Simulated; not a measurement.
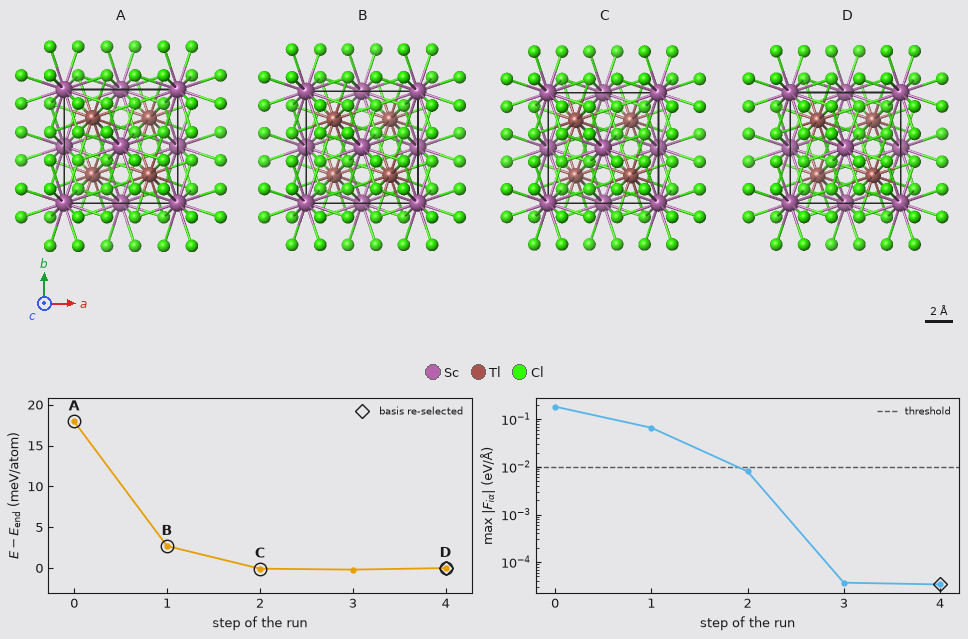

Frames of a relaxation of a crystal of ScTlCl4 (a generated structure, set up in F-43m), marked on the history of the run. A ball-and-stick model of the conventional cell (4 times the calculation's cell), seen along the c axis. Lengths and directions refer to the drawn axes.

These are results of an electronic-structure code, DFT PBE, scalar-relativistic, plane waves, PAW, not measurements.

The input:
```yaml
crystal:
  lattice:
    - [0.0, 4.35365337, 4.35365337]
    - [4.35365337, 0.0, 4.35365337]
    - [4.35365337, 4.35365337, 0.0]
  atoms:
    - { symbol: Sc, position: [0.0, 0.0, 0.0], spin: 0.91 }
    - { symbol: Tl, position: [0.75, 0.75, 0.75] }
    - { symbol: Cl, position: [0.87082121, 0.37639293, 0.37639293], spin: 0.19 }
    - { symbol: Cl, position: [0.37639293, 0.37639293, 0.37639293], spin: 0.19 }
    - { symbol: Cl, position: [0.37639293, 0.87082121, 0.37639293], spin: 0.19 }
    - { symbol: Cl, position: [0.37639293, 0.37639293, 0.87082121], spin: 0.19 }
basis:
  ecutwfc: 420
kpoints:
  mp_grid: { grid: [8, 8, 8] }
hamiltonian:
  xc: pbe
scf:
  occupations: { method: gaussian, width: 0.1 }
output:
  forces: true
  stress: true
  eigenvalues: true
  populations: true
  write_density: true
  write_potential: true
  elf: true
  volumetric_format: npy
magnetization:
  spin_polarized: true
relax:
  adjacent_minimum: "off"
  f_tol: 0.01
  max_steps: 80
  cell: { stress_tol: 0.05 }
```

Command:
```bash
dft run input.yaml --threads 1 --pin off --max-ram 2048MiB --backend cpu --events-out ev --progress --plain --runs-dir out
```

### What happens along the run?

The energy falls by 18.0 meV per atom in 3 accepted moves (4 points after the start). The largest force component goes from 0.18 to under 0.0001 eV/Å. Pressure: −1.93 GPa at the start and −0.02 GPa at the end. At 1 point the geometry stayed and the basis and grid were re-selected for the new cell (energy shift of 0.2 meV per atom at most each time). The largest moves relative to the cell, 0.030 Å, are those of Cl3, Cl4, Cl5 and Cl6. Cl4 goes along [−1 1 −1]. Sc and Tl stay in place. The drawn cell changes as follows: a = b = c 8.707 → 8.472 Å (−2.7 %); the volume changes by −7.9 %. Among the contacts that change: Sc1–Cl3 3.614 → 3.511 Å, Tl2–Cl3 3.606 → 3.514 Å. The space group stays F-43m (No. 216). Cost: 3.7 min on 1 thread of Arm Neoverse V1, on a shared host, peak memory 0.58 GiB. Energy changes below include the shifts from bases selected anew. From step 0 to 1: Cl atoms move most (0.04 Å), volume −4.9 %, energy −15.3 meV per atom. From step 1 to 2: volume −4.0 %, energy −2.8 meV per atom. From step 2 to 4: volume +0.8 %, energy +0.1 meV per atom.
